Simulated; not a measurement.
## Single-point calculation, with input and output: CmP

- system: CmP (Pm-3m, 2 atoms in the cell)
- method: DFT PBE+U, scalar-relativistic, plane waves, PAW, Ueff = 4 eV on Cm f, spin-polarised

The structure was built on a prototype by a generator; it need not be a known phase. Figures and captions count atoms from 1; the log counts them from 0 in places.

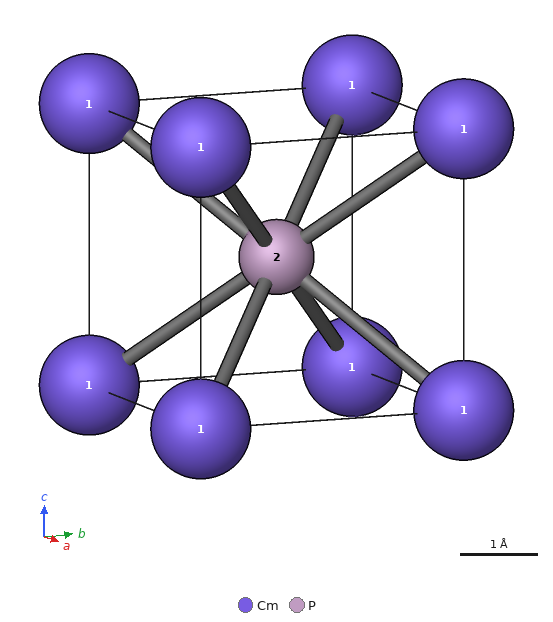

**Figure 1.** The input geometry (ball-and-stick view of the cell of the calculation, seen slightly off an axis; atoms are numbered from 1 in the order of the input). Near neighbours in the crystal (not all of them lie inside the picture): Cm has 8 P at 3.22 Å; P has 8 Cm at 3.22 Å.

Input file
```yaml
crystal:
  lattice:
    - [3.7226912348, 0.0, 0.0]
    - [0.0, 3.7226912348, 0.0]
    - [0.0, 0.0, 3.7226912348]
  atoms:
    - { symbol: Cm, position: [0.0, 0.0, 0.0], spin: 7.0 }
    - { symbol: P, position: [0.5, 0.5, 0.5] }
basis:
  ecutwfc: 420
  ecutrho_ratio: 4
kpoints:
  mp_grid: { grid: [6, 6, 6] }
hamiltonian:
  xc: pbe
  hubbard: { sites: [{ species: Cm, l: f, u_eff: 4.0 }] }
scf:
  occupations: { method: gaussian, width: 0.05 }
  lower_state_search: "off"
output:
  forces: true
  stress: true
  eigenvalues: true
  populations: true
  hubbard: { sites: [{ species: Cm, l: f }] }
magnetization:
  spin_polarized: true
checkpoint:
  read: start.run
  write: ck
  compress: false
  write_wavefunctions: false
  write_every: 100000
```

Launched with:
```bash
dft run input.yaml --threads 2 --pin off --max-ram 3072MiB --backend cpu --events-out ev --progress --plain --runs-dir out
```

Output
```
Cm: projections on atomic orbitals take those of the free atom [Xe 4f14 5d10] 5f7 6s2 6p6 6d1 7s2, of charge +0.00 (hamiltonian.pseudopotentials.projection_atoms); the dataset's partial waves leave at most 1.5e-4 of an orbital's norm unspanned inside its sphere
P: projections on atomic orbitals take those of the free atom [Ne] 3s2 3p3, of charge +0.00 (hamiltonian.pseudopotentials.projection_atoms); the dataset's partial waves leave at most 1.0e-7 of an orbital's norm unspanned inside its sphere
Engine: dft, aarch64-unknown-linux-gnu
Pseudopotentials: kind: paw
Pseudopotential: Cm, paw, valence charge 18, recommended cutoff 420 eV (normal), Cm.paw
Pseudopotential: P, paw, valence charge 5, recommended cutoff 420 eV (normal), P.paw
Functional definition: PBE
  parameter kappa = 0.804
  parameter beta = 0.06672455060314922
  exchange = pbe_x(kappa = kappa, mu = beta*pi^2/3)
  correlation = pbe_c(beta = beta)
Crystal: 2 atoms, lattice volume = 51.591 Å³
Basis set: ecut = 420 eV, 1021 PW (Γ), exchange–correlation on 50×50×50 points (8 copies of the dense FFT grid, shifted against one another)
Bands: 19, of which v1, the nominal top of the filled ones, is band 12 counted from 1 (11 counted from 0)
Symmetry: 48 space group operations
Space group: Pm-3m (ITA 221), of the structure as read, at distance tolerance 3.7e-5 Å
Magnetic group: BNS 221.92 (UNI 1594), of the structure as read, at distance tolerance 3.7e-5 Å
k-points: 20 of 216
Non-local potential: Cm, projectors of the file, l = 0: 3, l = 1: 2, l = 2: 2, l = 3: 3
Non-local potential: P, projectors of the file, l = 0: 2, l = 1: 2, l = 2: 2
PAW form: soft (Blöchl's): semilocal exchange-correlation on the pseudo side does not see the compensation charge
PAW one-centre angular grid: Cm, 590 points (default); XC on 64 Gauss nodes
PAW one-centre angular grid: P, 110 points (default); XC on 64 Gauss nodes
Initial density: read from a saved state, or passed on in memory by an earlier SCF of this step, an earlier step, the calling program or the single point that the run made first
Stability of the state it starts from, as read at its close in the collinear treatment: not read negative (Ritz values of 1 − χ₀K, real part plus size of imaginary part, from 0.65 to 0.82, by its mixing steps under the symmetry group of the SCF that read it); its run was given moments
Starting moments: Σ|m| = 7 μB on 1 of 2 sites; this step starts from the density that it was given
Initial wavefunctions: pseudopotential atomic-orbital guess
Functional: x = pbe(κ = 0.804, μ = 0.2195149727645171), c = pbe(β = 0.06672455060314922)
iter 1 solved again at ethr=6.84e-6 eV; its pass at ethr=3.10e-3 eV (dr2=1.57e-3 eV) is discarded
SCF iter   1: F=—  HF=-16951.338523 eV  |F-HF|=—  |Δ(HF+E_count)|=         —  Δρ=2.46e-3 (↑2.46e-3 ↓1.44e-3)  dr2=1.70e-3  dr2_m=1.65e-3  M=7.016 μB ∫|m|=7.443 μB  β_m=0.30  ethr=6.84e-6  ⟨swp⟩=2.8  Hψ=5242  notcnv=0
preconditioner: auto → none  [metal: Δε(μ)=0.047 eV  Ē_g=12.075 eV  σ=0.050 eV  W_gap=0.48  n_scr=6 (ndim 8)  ℏωp=23.7 eV  f_vac=0.000  D(μ)=1.76/eV (n_scr^D=18)]
SCF iter   2: F=—  HF=-16951.339861 eV  |F-HF|=—  |Δ(HF+E_count)|=   1.34e-3  Δρ=1.69e-3 (↑1.69e-3 ↓1.43e-3)  dr2=2.45e-4  dr2_m=1.08e-3  M=7.006 μB ∫|m|=7.453 μB  β_m=0.46  ethr=6.84e-6  ⟨swp⟩=2.2  Hψ=966  notcnv=0
SCF iter   3: F=—  HF=-16951.341842 eV  |F-HF|=—  |Δ(HF+E_count)|=   1.98e-3  Δρ=1.28e-3 (↑1.28e-3 ↓6.95e-4)  dr2=5.66e-4  dr2_m=4.35e-4  M=7.002 μB ∫|m|=7.480 μB  β_m=0.48  ethr=1.06e-6  ⟨swp⟩=2.0  Hψ=1183  notcnv=0
SCF iter   4: F=—  HF=-16951.342887 eV  |F-HF|=—  |Δ(HF+E_count)|=   1.05e-3  Δρ=2.63e-4 (↑2.63e-4 ↓2.02e-4)  dr2=1.81e-5  dr2_m=2.15e-5  M=7.000 μB ∫|m|=7.510 μB  β_m=0.77  ethr=1.06e-6  ⟨swp⟩=2.3  Hψ=1214  notcnv=0
SCF iter   5: F=—  HF=-16951.342961 eV  |F-HF|=—  |Δ(HF+E_count)|=   7.43e-5  Δρ=1.08e-4 (↑9.44e-5 ↓1.08e-4)  dr2=5.56e-6  dr2_m=3.54e-6  M=7.000 μB ∫|m|=7.515 μB  β_m=0.71  ethr=7.87e-8  ⟨swp⟩=2.2  Hψ=1235  notcnv=0
SCF iter   6: F=—  HF=-16951.342969 eV  |F-HF|=—  |Δ(HF+E_count)|=   7.59e-6  Δρ=5.74e-5 (↑5.10e-5 ↓5.74e-5)  dr2=4.29e-7  dr2_m=1.36e-6  M=7.000 μB ∫|m|=7.518 μB  β_m=0.65  ethr=2.42e-8  ⟨swp⟩=2.0  Hψ=1202  notcnv=0
SCF iter   7: F=-16951.342971 eV  HF=-16951.342971 eV  |F-HF|=2.65e-8  |Δ(HF+E_count)|=   2.42e-6  Δρ=1.38e-5 (↑1.11e-5 ↓1.38e-5)  dr2=7.85e-8  dr2_m=6.52e-8  M=7.000 μB ∫|m|=7.520 μB  ethr=4.35e-10  ⟨swp⟩=7.5  Hψ=3780  notcnv=0
SCF 1 converged in 7 iterations: F = -16951.342971 eV  dr2 = 7.85e-8
  greatest PAW one-centre occupation: 0.994 electrons in one spin orbital (limit 2), on the Cm atom at site 0 (counted from 0), in its partial waves of l = 0
```

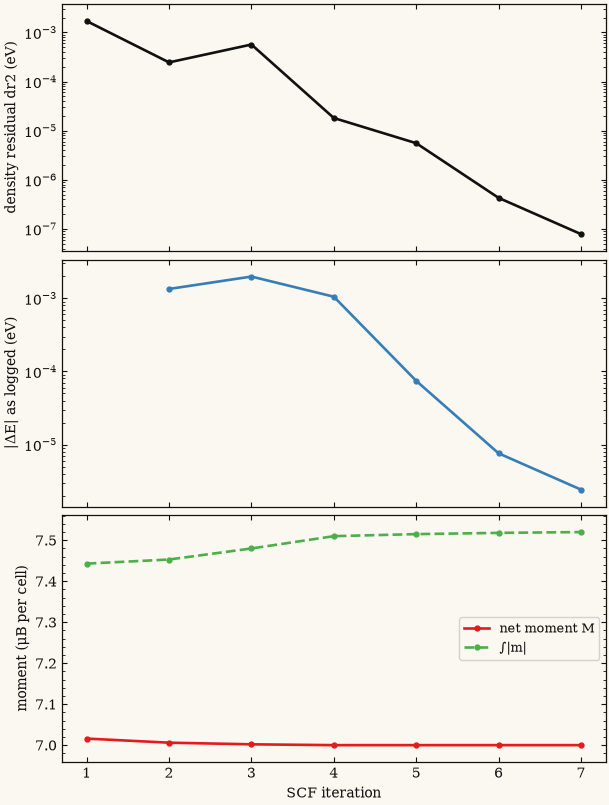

**Figure 2.** Convergence of the self-consistent field: density residual dr2, size of the energy change and magnetic moment against the SCF iteration. The residual comes down, with one marked jump up, by a factor of about 2.5, at step 3. The net moment stays at 7.0 μB per cell.

```
SCF converged after 7 iterations
Magnetization: 7.0002 μB (15.0001 up, 7.9999 down)
Absolute magnetization: 7.5197 μB (∫|ρ↑−ρ↓|, with the PAW one-centre terms)
Spin contamination: 0.1886 ħ² per cell (⟨S²⟩ above its minimum at these occupations)
Per-site moments (μB) at R_I (Å): [(6.99625680397854, 1.3298773866602651), (-0.250908543333694, 1.3298773866602651)]
Free energy (F): -16951.342971 eV
Harris-Foulkes:  -16951.342971 eV  (|F-HF|=2.65e-8)
Internal energy: -16951.341422 eV  (E = F + TS)
E sigma→0 (E₀):  -16951.342197 eV
Entropy (-TS):   -0.001550 eV (-0.775 meV/atom)
Fermi energy:    11.583187 eV
--- Per-component energies (eV) ---
  E_band       = -30.153855
  E_kinetic    = 420.196191
  E_local      = -2048.515953  (includes V_loc(G=0)·N_el)
  E_nonlocal   = 816.262790
  E_hartree    = 765.983373
  E_xc         = -235.442828
  E_vxc        = -250.217926  (∫ρ·V_xc dr)
  E_hubbard    = 0.204821  (on-site DFT+U / exact-exchange correction)
  E_vhub       = -13.742652  (the Hubbard potential's part of the band-sum identity)
  E_paw        = -14475.738515  (= ΣΔE_a)
  E_vpaw       = -486.106776  (= ΣTr[D̂ρ^β])
  E_aug_tail   = 0.000005  (compensation charges beyond the density's cutoff)
  E_ewald      = -2194.291306
  E_smearing   = -0.001550  (= −TS)
  E_closure    = 0.000000  (closes the sum)
  Σ components = -16951.342971   (vs F -16951.342971, Δ=0.00e0)
--- Forces (eV/Å), atoms counted from 1 ---
  atom   1  Cm    -0.00000000     0.00000000     0.00000000
  atom   2  P      0.00000000    -0.00000000     0.00000000
  max |Σ_I F_I| component: 4.17e-30 eV/Å
--- Stress (GPa, compression-positive) ---
       -8.948771       0.000000       0.000000
        0.000000      -8.948771       0.000000
        0.000000       0.000000      -8.948771
  P = ⅓ Tr σ = -8.9488 GPa (-89.488 kbar)
--- Band table (eV; the first three rows and the last of 40) ---
  k-point 0 ↑: bands = ["-40.9327", "-10.6036", "-10.6036", "-10.6036", "1.1567", "5.8966", "5.8966", "5.8966", "5.9177", "5.9177", "5.9177", "6.0496", "10.6402", "10.6402", "12.0664", "12.0664", "12.0664", "13.0067", "15.6158"]
  k-point 1 ↑: bands = ["-40.9303", "-10.7106", "-10.5940", "-10.5940", "1.4495", "5.8596", "5.8704", "5.9072", "5.9072", "5.9494", "5.9494", "6.0378", "9.4696", "10.8297", "11.6724", "11.6724", "12.1656", "14.8027", "15.7482"]
  k-point 2 ↑: bands = ["-40.9256", "-10.9162", "-10.5749", "-10.5749", "2.1443", "5.8009", "5.8194", "5.9182", "5.9182", "6.0143", "6.0290", "6.0290", "7.5383", "11.0133", "11.0133", "11.2634", "14.2373", "16.0375", "16.4725"]
  k-point 19 ↓: bands = ["-37.0401", "-8.1084", "-8.1084", "-8.1084", "3.2904", "8.0864", "8.0864", "8.0864", "13.8176", "13.8176", "13.8176", "13.9491", "14.0761", "14.0761", "14.0761", "16.8951", "16.8951", "16.8951", "19.4764"]
Occupation matrices written to [file]
--- Löwdin populations: 2 sites ---
  site symbol       q [e]    m [muB]
     0     Cm     17.6078     7.3121
     1      P      5.3402    -0.3206
  spilling = 0.002259 (of n_electrons = 23.000000)
--- Occupation matrices: 1 shell (run DFT+U table (all-electron-ortho-atomic); ε = 3.88e-3) ---
  Cm0 f_5F: site group Oh (m-3m)
  Cm0 f_5F up     Tr n = 6.9857  λ = 0.997 0.997 0.997 0.997 0.999 0.999 0.999  [7× z3 0.14 (T1u 0.43) T1u(0.43)]
  Cm0 f_5F dn     Tr n = 0.0904  λ = 0.007 0.007 0.007 0.010 0.010 0.010 0.042  [6× z3 0.17 (T1u 0.50) T1u(0.50) | xyz 1.00 (A2u 1.00) A2u(1.00)]
  Tr n, λ and their labels are of the run-group-symmetrised matrices; stabiliser: 48 of 96 elements of G0×{1,Θ} (closed), max defect 4.2e-15 at τ = 8.2e-4
```

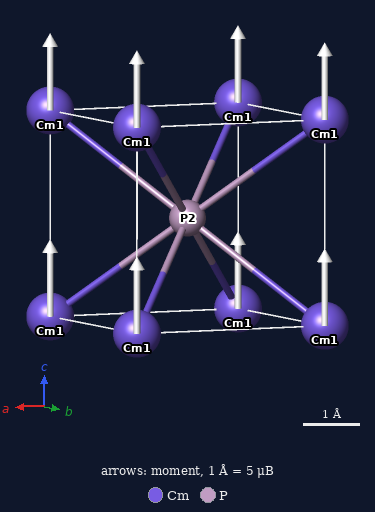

**Figure 3.** Magnetic moments of the sites as white arrows (ball-and-stick view of the cell of the calculation, seen at an oblique angle; atoms are numbered from 1 in the order of the input); small moments hardly show. The run is collinear, so the axis drawn is arbitrary. Site moments: Cm1 (7.00 μB); P2 (−0.25 μB). They are counted near the atoms and needn't add up to the moment of the cell.

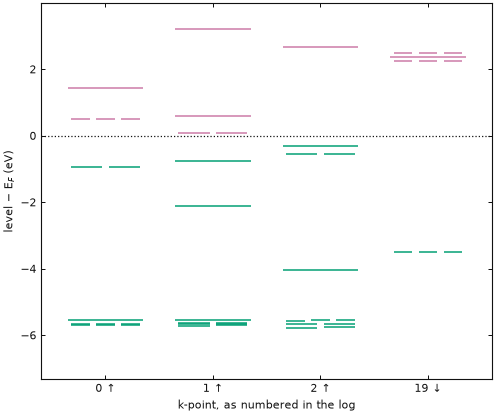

**Figure 4.** Kohn–Sham levels near the Fermi level (dotted) at the few k-points that the log prints; levels within 0.02 eV of each other stand side by side. The system is metallic on the full mesh.

Key numbers

- outcome: converged
- space group (tolerance 0.01 Å): Pm-3m (221)
- electrons treated: 23
- free energy: −16951.3430 eV
- Fermi energy: 11.583 eV
- gap on the k-point mesh: none (metallic)
- net moment of the cell: 7.00 μB
- integrated absolute moment: 7.52 μB
- pressure: −8.95 GPa
- largest force (length of the vector): under 0.001 eV/Å
- hardware: 2 threads of Arm Neoverse V1, 24 GiB of memory available, shared host
- wall time: 3 s (CPU time 5.5 s)
- peak memory: 0.34 GiB

Notes

The electronic state found may not be the lowest one. DFT+U on an f shell has many self-consistent states, and spin–orbit coupling is left out here. The cell is under a tension of 8.9 GPa at this level, so it is not at its equilibrium volume.
